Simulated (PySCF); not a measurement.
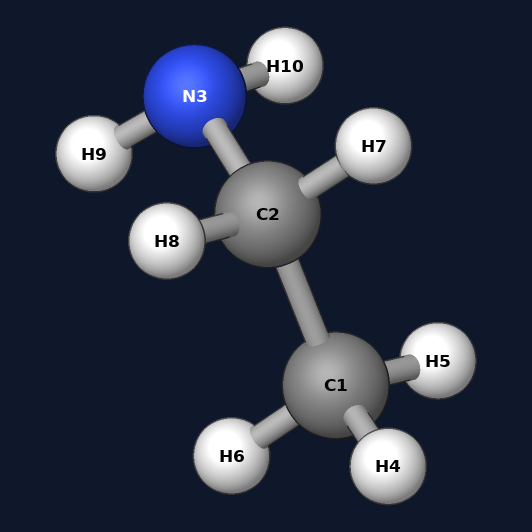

The geometry was computed by an optimisation with GFN2-xTB. No frequency run is at hand to confirm it as a minimum. Method: GIAO PBE0/pcSseg-1 NMR shielding, non-relativistic, gas phase (PySCF 2.14.0). Principal shieldings σ11 ≤ σ22 ≤ σ33, span Ω = σ33 − σ11, skew κ = 3(σiso − σ22)/Ω.

Give the shielding tensors of the N atoms.

```json
{"atom": "N3", "σ11": "194.9", "σ22": "222.3", "σ33": "244.7", "σiso": "220.6", "Ω": "49.8", "κ": "−0.10"}
```

Shieldings and span in ppm.

Cost: the PBE0/pcSseg-1 NMR shielding run behind this (10 atoms in its input) took 6.2 s of wall time on one thread of Arm Neoverse V1, with a peak memory of 0.41 GiB. The host was shared, so the time is rough.
